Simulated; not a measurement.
**Run report: TlCuS2, single-point calculation (part 1 of 2)**

TlCuS2 (P-4m2, 4 atoms in the cell), computed with DFT, HSE06, plane waves, PAW, no spin polarisation (unnamed code).

The structure was built on a prototype by a generator; it need not be a known phase. The geometry comes from this level: r2SCAN. Figures and captions count atoms from 1; the log counts them from 0 in places.

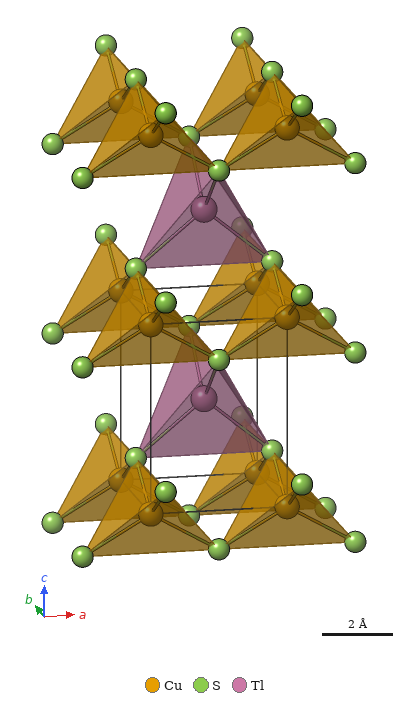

**Figure 1.** The input geometry (polyhedral view of the cell of the calculation, repeated 1 × 1 × 2, seen slightly off an axis; polyhedra are completed across the faces of the cell). An atom can appear more than once, as a periodic image.

Input file:
```yaml
crystal:
  lattice:
    - [3.9952711713, 0.0, 0.0]
    - [0.0, 3.9952711713, 0.0]
    - [0.0, 0.0, 5.595874682]
  atoms:
    - { symbol: Cu, position: [0.0, 0.0, 0.0] }
    - { symbol: S, position: [0.0, 0.5, 0.2058931508] }
    - { symbol: Tl, position: [0.5, 0.5, 0.5] }
    - { symbol: S, position: [0.5, 0.0, 0.7941068492] }
kpoints:
  mp_grid: { grid: [4, 4, 2] }
hamiltonian:
  xc: hse06
scf:
  occupations: { method: fermi_dirac, width: 0.02 }
  n_extra_bands: 5
output:
  forces: true
  stress: true
  eigenvalues: true
```

Launch command:
```bash
dft run input.yaml --threads 4 --pin off --max-ram 3686MiB --backend cpu --events-out ev --progress --plain --runs-dir out
```

Log:
```
Warning: output.stress: scf.convergence.dr2_threshold = 1e-7 eV (the SCF's general default) is looser than the 4e-10 eV advised for a printed stress (1e-10 eV for each atom of the cell: 4). What an SCF threshold leaves in a stress goes as its square root, and in the free energy as the threshold itself, and one threshold admits the most on a small cell: of the crystals measured, under no hybrid functional and no lock of the moments, on runs that ended without the residual-converged pass, on stresses that held no estimate of that error, the worst erred by over 100 MPa in a component at 1e-7 eV an atom and by under 5 at 1e-10. Set scf.convergence.dr2_threshold to 4e-10 eV or tighter. The threshold is an SCF's pass mark: one that does not reach it within its budget of iterations ends unconverged, or closes short of it on a stop that the run arms, and scf.convergence.dr2_threshold's page says what that costs each kind of run
Warning: output.stress: scf.exx.energy_threshold = 1e-6 eV is looser than the 4e-8 eV advised for a stress under a hybrid functional (1e-8 eV for each atom of the cell: 4). Every SCF of the exchange loop can meet its threshold on dr2 while the loop round them stops early: no threshold on dr2 bounds what that leaves in the stress. Set scf.exx.energy_threshold to 4e-8 eV or tighter. The threshold is the loop's pass mark: a loop that does not reach it within its budget of cycles ends unconverged, and scf.exx.energy_threshold's page has the law
scf.n_extra_bands = 5 over 22 filled bands (N_el = 44.0): the run solves 27 bands
Engine: dft, aarch64-unknown-linux-gnu
Pseudopotentials: kind: paw
Pseudopotential: Cu, paw, valence charge 19, recommended cutoff 420 eV (normal), Cu.paw
Pseudopotential: S, paw, valence charge 6, recommended cutoff 420 eV (normal), S.paw
Pseudopotential: Tl, paw, valence charge 13, recommended cutoff 420 eV (normal), Tl.paw
Functional definition: HSE06
  parameter a = 0.25
  parameter omega = 0.11/bohr
  exchange = pbe_x - a*pbe_x_sr(omega) + a*exact_x_sr(omega)
  correlation = pbe_c
Crystal: 4 atoms, lattice volume = 89.322 Å³
Basis set: ecut = 420 eV, 1739 PW (Γ), exchange–correlation on 54×54×80 points (8 copies of the dense FFT grid, shifted against one another)
Bands: 27, of which v1, the nominal top of the filled ones, is band 22 counted from 1 (21 counted from 0)
Symmetry: 8 space group operations
Space group: P-4m2 (ITA 115), of the structure as read, at distance tolerance 4.5e-5 Å
k-points: 12 of 32
Non-local potential: Cu, projectors of the file, l = 0: 3, l = 1: 2, l = 2: 3, l = 3: 1
Non-local potential: S, projectors of the file, l = 0: 2, l = 1: 2, l = 2: 2
Non-local potential: Tl, projectors of the file, l = 0: 2, l = 1: 2, l = 2: 2, l = 3: 1
PAW form: soft (Blöchl's): semilocal exchange-correlation on the pseudo side does not see the compensation charge
PAW frozen core: Cu, regenerated for the run's functional, and the local potential with it (the file was generated under x = pbe(κ = 0.804, μ = 0.2195149727645171), c = pbe(β = 0.06672455060314922))
PAW frozen core: S, regenerated for the run's functional, and the local potential with it (the file was generated under x = pbe(κ = 0.804, μ = 0.2195149727645171), c = pbe(β = 0.06672455060314922))
PAW frozen core: Tl, regenerated for the run's functional, and the local potential with it (the file was generated under x = pbe(κ = 0.804, μ = 0.2195149727645171), c = pbe(β = 0.06672455060314922))
PAW one-centre angular grid: Cu, 590 points (default); XC on 64 Gauss nodes
PAW one-centre angular grid: S, 110 points (default); XC on 64 Gauss nodes
PAW one-centre angular grid: Tl, 590 points (default); XC on 64 Gauss nodes
Initial density: superposition of atomic densities (neutral atoms: chi_scale 0, normalization atom), corrected by the library's trained network
Initial wavefunctions: pseudopotential atomic-orbital guess
Functional: x = pbe(κ = 0.804, μ = 0.2195149727645171), c = pbe(β = 0.06672455060314922), warm-up for x = pbe(κ = 0.804, μ = 0.2195149727645171) + 0.25 (exact − pbe) at short range (hse, ω = 0.20786987370883472 Å⁻¹), c = pbe(β = 0.06672455060314922); HSE06 as pw.x's `hse` composes it (authors' and Libxc's form: `xc: wpbeh`)
SCF iter   1: F=—  HF=-19874.318311 eV  |F-HF|=—  |Δ(HF+E_count)|=         —  Δρ=6.11e-3  dr2=3.64e-2  ethr=1.77e-3  ⟨swp⟩=8.7  Hψ=1502  notcnv=0
preconditioner: auto → none  [insulator: Δε(μ)=0.179 eV  Ē_g=10.489 eV  σ=0.020 eV  W_gap=0.98  n_scr=20 (ndim 8)  ℏωp=23.6 eV  f_vac=0.057  D(μ)=0.22/eV (n_scr^D=0)]
SCF iter   2: F=—  HF=-19874.349582 eV  |F-HF|=—  |Δ(HF+E_count)|=   3.13e-2  Δρ=1.94e-2  dr2=2.94e-1  ethr=8.28e-5  ⟨swp⟩=5.4  Hψ=1058  notcnv=0  defer=3
preconditioner: auto → Kerker (q_TF=auto, 2.425 Å⁻¹)  [metal: Δε(μ)=0.043 eV  Ē_g=10.545 eV  σ=0.020 eV  W_gap=0.40  n_scr=20 (ndim 8)  ℏωp=23.6 eV  f_vac=0.057  D(μ)=2.22/eV (n_scr^D=14)]
SCF iter   3: F=—  HF=-19874.313818 eV  |F-HF|=—  |Δ(HF+E_count)|=   3.58e-2  Δρ=2.62e-3  dr2=5.80e-3  ethr=8.28e-5  ⟨swp⟩=4.7  Hψ=973  notcnv=0
iter 4 solved again at ethr=7.04e-7 eV; its pass at ethr=1.32e-5 eV (dr2=3.10e-4 eV) is discarded
SCF iter   4: F=—  HF=-19874.313173 eV  |F-HF|=—  |Δ(HF+E_count)|=   6.45e-4  Δρ=5.18e-4  dr2=3.37e-4  ethr=7.04e-7  ⟨swp⟩=3.6  Hψ=1379  notcnv=0
SCF iter   5: F=—  HF=-19874.313166 eV  |F-HF|=—  |Δ(HF+E_count)|=   6.80e-6  Δρ=2.35e-4  dr2=1.12e-4  ethr=7.04e-7  ⟨swp⟩=2.1  Hψ=593  notcnv=0
SCF iter   6: F=—  HF=-19874.313172 eV  |F-HF|=—  |Δ(HF+E_count)|=   6.45e-6  Δρ=2.75e-4  dr2=6.74e-5  ethr=2.56e-7  ⟨swp⟩=3.4  Hψ=704  notcnv=0
SCF iter   7: F=—  HF=-19874.313167 eV  |F-HF|=—  |Δ(HF+E_count)|=   5.11e-6  Δρ=9.54e-5  dr2=1.01e-5  ethr=1.53e-7  ⟨swp⟩=2.0  Hψ=591  notcnv=0
SCF iter   8: F=—  HF=-19874.313168 eV  |F-HF|=—  |Δ(HF+E_count)|=   4.08e-7  Δρ=1.10e-5  dr2=1.60e-7  ethr=2.30e-8  ⟨swp⟩=3.3  Hψ=674  notcnv=0
SCF iter   9: F=—  HF=-19874.313168 eV  |F-HF|=—  |Δ(HF+E_count)|=   1.91e-7  Δρ=4.62e-6  dr2=2.62e-8  ethr=3.64e-10  ⟨swp⟩=4.4  Hψ=946  notcnv=0
SCF iter  10: F=—  HF=-19874.313168 eV  |F-HF|=—  |Δ(HF+E_count)|=   3.09e-8  Δρ=2.29e-6  dr2=5.39e-9  ethr=5.96e-11  ⟨swp⟩=3.2  Hψ=722  notcnv=0
SCF iter  11: F=—  HF=-19874.313168 eV  |F-HF|=—  |Δ(HF+E_count)|=   4.55e-9  Δρ=6.72e-7  dr2=7.95e-10  ethr=1.23e-11  ⟨swp⟩=3.2  Hψ=678  notcnv=0
SCF iter  12: F=-19874.313168 eV  HF=-19874.313168 eV  |F-HF|=5.31e-10  |Δ(HF+E_count)|=   1.11e-9  Δρ=9.50e-7  dr2=7.39e-10  ethr=1.81e-12  ⟨swp⟩=3.3  Hψ=726  notcnv=0
SCF 1 converged in 12 iterations: F = -19874.313168 eV  dr2 = 7.39e-10
  greatest PAW one-centre occupation: 1.000 electrons in one spin orbital (limit 2), on the Cu atom at site 0 (counted from 0), in its partial waves of l = 0
Initial density: handed on by an earlier stage of this run
Initial wavefunctions: those handed on with the density
Functional: x = pbe(κ = 0.804, μ = 0.2195149727645171) + 0.25 (exact − pbe) at short range (hse, ω = 0.20786987370883472 Å⁻¹), c = pbe(β = 0.06672455060314922); HSE06 as pw.x's `hse` composes it (authors' and Libxc's form: `xc: wpbeh`)
Exchange kernel: α = 0.2500, screened, ω = 0.2079 Å⁻¹, Wigner–Seitz truncation, v(0) = 1006.6153 eV·Å³, q-mesh 4×4×2, nearest image of the exchange supercell L = 11.19 Å, pair-density grid 20×20×25, without the augmentation charges, whose exchange is taken in its separable form by FFT convolution over the k-point mesh (sized by the pseudopotential files, 27×27×40 at the most), smooth part of the exact exchange by density-matrix convolution
Frozen-core exchange: fock
iter 1 solved again at ethr=2.25e-3 eV; its pass at ethr=1.00e-1 eV (dr2=9.90e-1 eV) is discarded
SCF iter   1: F=—  HF=-19878.161610 eV  |F-HF|=—  |Δ(HF+E_count)|=         —  Δρ=3.82e-2  dr2=1.03e0  ethr=2.25e-3  ⟨swp⟩=2.2  Hψ=1299  notcnv=0
preconditioner: auto → none  [insulator: Δε(μ)=0.297 eV  Ē_g=12.501 eV  σ=0.020 eV  W_gap=1.00  n_scr=20 (ndim 8)  ℏωp=23.6 eV  f_vac=0.059  D(μ)=0.01/eV (n_scr^D=0)]
SCF iter   2: F=—  HF=-19878.268640 eV  |F-HF|=—  |Δ(HF+E_count)|=   1.07e-1  Δρ=4.86e-2  dr2=1.74e0  ethr=2.25e-3  ⟨swp⟩=4.2  Hψ=948  notcnv=0
preconditioner: auto → Kerker (q_TF=auto, 2.425 Å⁻¹)  [metal: Δε(μ)=0.036 eV  Ē_g=12.005 eV  σ=0.020 eV  W_gap=0.43  n_scr=20 (ndim 8)  ℏωp=23.6 eV  f_vac=0.065  D(μ)=2.60/eV (n_scr^D=20)]
SCF iter   3: F=—  HF=-19877.996309 eV  |F-HF|=—  |Δ(HF+E_count)|=   2.72e-1  Δρ=5.94e-3  dr2=3.29e-2  ethr=2.25e-3  ⟨swp⟩=3.1  Hψ=749  notcnv=0
SCF iter   4: F=—  HF=-19877.996154 eV  |F-HF|=—  |Δ(HF+E_count)|=   1.55e-4  Δρ=8.12e-3  dr2=6.29e-2  ethr=6.76e-5  ⟨swp⟩=4.2  Hψ=870  notcnv=0  defer=1
SCF iter   5: F=—  HF=-19877.984991 eV  |F-HF|=—  |Δ(HF+E_count)|=   1.12e-2  Δρ=1.95e-3  dr2=5.15e-3  ethr=6.76e-5  ⟨swp⟩=3.2  Hψ=787  notcnv=0
SCF iter   6: F=—  HF=-19877.984706 eV  |F-HF|=—  |Δ(HF+E_count)|=   2.85e-4  Δρ=5.44e-4  dr2=4.16e-4  ethr=1.11e-5  ⟨swp⟩=3.8  Hψ=830  notcnv=0
SCF iter   7: F=—  HF=-19877.984930 eV  |F-HF|=—  |Δ(HF+E_count)|=   2.24e-4  Δρ=4.42e-4  dr2=2.55e-4  ethr=6.24e-7  ⟨swp⟩=3.7  Hψ=753  notcnv=0  defer=2
SCF iter   8: F=—  HF=-19877.985103 eV  |F-HF|=—  |Δ(HF+E_count)|=   1.73e-4  Δρ=3.06e-4  dr2=8.13e-5  ethr=3.55e-7  ⟨swp⟩=4.2  Hψ=762  notcnv=0
SCF iter   9: F=—  HF=-19877.985148 eV  |F-HF|=—  |Δ(HF+E_count)|=   4.48e-5  Δρ=2.25e-4  dr2=4.53e-5  ethr=1.34e-7  ⟨swp⟩=4.8  Hψ=913  notcnv=0
SCF iter  10: F=-19877.985141 eV  HF=-19877.985152 eV  |F-HF|=1.09e-5  |Δ(HF+E_count)|=   4.13e-6  Δρ=1.23e-4  dr2=1.39e-5  ethr=1.01e-7  ⟨swp⟩=4.0  Hψ=718  notcnv=0
SCF 2 stopped early in 10 iterations: F = -19877.985141 eV  dr2 = 1.39e-5
  Residual-converged pass: ⟨swp⟩=4.1  Hψ=1006  notcnv=0  max |occ|·‖R‖ = 6.6e-6 eV (tolerance 6.7e-6 eV)  dr2=1.44e-5  dr2_onsite=2.51e-6  max |Δocc| = 3.1e-8
hybrid outer 1: dexx = +5.832e-2 eV, tail = 2.27e-4 eV
Exchange kernel: α = 0.2500, screened, ω = 0.2079 Å⁻¹, Wigner–Seitz truncation, v(0) = 1006.6153 eV·Å³, q-mesh 4×4×2, nearest image of the exchange supercell L = 11.19 Å, pair-density grid 20×20×25, without the augmentation charges, whose exchange is taken in its separable form by FFT convolution over the k-point mesh (sized by the pseudopotential files, 27×27×40 at the most), smooth part of the exact exchange by density-matrix convolution
Frozen-core exchange: fock
SCF iter   1: F=—  HF=-19877.984529 eV  |F-HF|=—  |Δ(HF+E_count)|=         —  Δρ=6.23e-5  dr2=3.95e-6  ethr=2.33e-6  ⟨swp⟩=3.7  Hψ=709  notcnv=0
preconditioner: auto → none  [insulator: Δε(μ)=0.056 eV  Ē_g=12.246 eV  σ=0.020 eV  W_gap=0.61  n_scr=20 (ndim 8)  ℏωp=23.6 eV  f_vac=0.065  D(μ)=1.02/eV (n_scr^D=2)]
SCF iter   2: F=—  HF=-19877.984535 eV  |F-HF|=—  |Δ(HF+E_count)|=   5.70e-6  Δρ=9.42e-5  dr2=5.95e-6  ethr=8.40e-9  ⟨swp⟩=4.2  Hψ=998  notcnv=0
SCF iter   3: F=—  HF=-19877.984535 eV  |F-HF|=—  |Δ(HF+E_count)|=   2.43e-7  Δρ=3.76e-5  dr2=9.79e-7  ethr=8.40e-9  ⟨swp⟩=4.0  Hψ=750  notcnv=0
SCF iter   4: F=—  HF=-19877.984535 eV  |F-HF|=—  |Δ(HF+E_count)|=   2.64e-7  Δρ=1.19e-5  dr2=5.91e-8  ethr=2.14e-9  ⟨swp⟩=3.1  Hψ=656  notcnv=0
SCF iter   5: F=—  HF=-19877.984535 eV  |F-HF|=—  |Δ(HF+E_count)|=   5.65e-9  Δρ=6.00e-6  dr2=1.63e-8  ethr=1.29e-10  ⟨swp⟩=4.2  Hψ=837  notcnv=0
SCF iter   6: F=—  HF=-19877.984535 eV  |F-HF|=—  |Δ(HF+E_count)|=   1.22e-9  Δρ=1.83e-6  dr2=2.90e-9  ethr=3.23e-11  ⟨swp⟩=4.0  Hψ=749  notcnv=0  defer=1
SCF iter   7: F=—  HF=-19877.984535 eV  |F-HF|=—  |Δ(HF+E_count)|=  7.28e-12  Δρ=1.40e-6  dr2=1.20e-9  ethr=5.75e-12  ⟨swp⟩=3.5  Hψ=694  notcnv=0  defer=3
SCF iter   8: F=-19877.984535 eV  HF=-19877.984535 eV  |F-HF|=1.78e-10  |Δ(HF+E_count)|=  1.67e-10  Δρ=4.84e-7  dr2=1.33e-10  ethr=2.56e-12  ⟨swp⟩=4.1  Hψ=787  notcnv=0
SCF 3 converged in 8 iterations: F = -19877.984535 eV  dr2 = 1.33e-10
  Residual-converged pass: ⟨swp⟩=3.2  Hψ=750  notcnv=0  max |occ|·‖R‖ = 2.6e-7 eV (tolerance 2.7e-7 eV)  dr2=1.38e-10  dr2_onsite=5.77e-11  max |Δocc| = 2.9e-12
  greatest PAW one-centre occupation: 1.000 electrons in one spin orbital (limit 2), on the Cu atom at site 0 (counted from 0), in its partial waves of l = 1
hybrid outer 2: dexx = +3.700e-6 eV, tail = 1.22e-7 eV, Δε = 4.99e-3 eV (about 3.36e-4 eV left of the loop's levels), ΔF = 7.04e-3 eV/Å (tail 1.36e-3)
Exchange kernel: α = 0.2500, screened, ω = 0.2079 Å⁻¹, Wigner–Seitz truncation, v(0) = 1006.6153 eV·Å³, q-mesh 4×4×2, nearest image of the exchange supercell L = 11.19 Å, pair-density grid 20×20×25, without the augmentation charges, whose exchange is taken in its separable form by FFT convolution over the k-point mesh (sized by the pseudopotential files, 27×27×40 at the most), smooth part of the exact exchange by density-matrix convolution
Frozen-core exchange: fock
SCF iter   1: F=—  HF=-19877.984534 eV  |F-HF|=—  |Δ(HF+E_count)|=         —  Δρ=5.81e-6  dr2=2.40e-8  ethr=1.26e-9  ⟨swp⟩=4.9  Hψ=760  notcnv=0
preconditioner: auto → none  [insulator: Δε(μ)=0.055 eV  Ē_g=12.246 eV  σ=0.020 eV  W_gap=0.60  n_scr=20 (ndim 8)  ℏωp=23.6 eV  f_vac=0.065  D(μ)=1.04/eV (n_scr^D=2)]
SCF iter   2: F=—  HF=-19877.984534 eV  |F-HF|=—  |Δ(HF+E_count)|=   9.74e-9  Δρ=6.13e-6  dr2=2.67e-8  ethr=4.54e-11  ⟨swp⟩=4.0  Hψ=846  notcnv=0
SCF iter   3: F=—  HF=-19877.984534 eV  |F-HF|=—  |Δ(HF+E_count)|=   4.23e-9  Δρ=2.71e-6  dr2=5.57e-9  ethr=4.54e-11  ⟨swp⟩=4.1  Hψ=717  notcnv=0
SCF iter   4: F=-19877.984534 eV  HF=-19877.984534 eV  |F-HF|=1.34e-9  |Δ(HF+E_count)|=  4.87e-10  Δρ=1.29e-6  dr2=1.20e-9  ethr=1.03e-11  ⟨swp⟩=3.7  Hψ=716  notcnv=0
SCF 4 converged in 4 iterations: F = -19877.984534 eV  dr2 = 1.20e-9
  Residual-converged pass: ⟨swp⟩=4.0  Hψ=877  notcnv=0  max |occ|·‖R‖ = 2.6e-7 eV (tolerance 2.7e-7 eV)  dr2=1.23e-9  dr2_onsite=3.69e-10  max |Δocc| = 4.6e-13
hybrid outer 3: dexx = +1.689e-8 eV, tail = 3.65e-9 eV, Δε = 4.27e-4 eV (about 1.61e-4 eV left of the loop's levels), ΔF = 2.78e-4 eV/Å (tail 2.53e-4)
Exchange kernel: α = 0.2500, screened, ω = 0.2079 Å⁻¹, Wigner–Seitz truncation, v(0) = 1006.6153 eV·Å³, q-mesh 4×4×2, nearest image of the exchange supercell L = 11.19 Å, pair-density grid 20×20×25, without the augmentation charges, whose exchange is taken in its separable form by FFT convolution over the k-point mesh (sized by the pseudopotential files, 27×27×40 at the most), smooth part of the exact exchange by density-matrix convolution
Frozen-core exchange: fock
iter 1 solved again at ethr=4.48e-7 eV; its pass at ethr=1.00e-1 eV (dr2=1.97e-4 eV) is discarded
```

Run time: the HSE06 single point behind this (4 atoms in its input) took 79 s of wall time on 4 threads of Arm Neoverse N1, with a peak memory of 1.2 GiB. The host was shared, so the time is rough. The unnamed code was a development build.
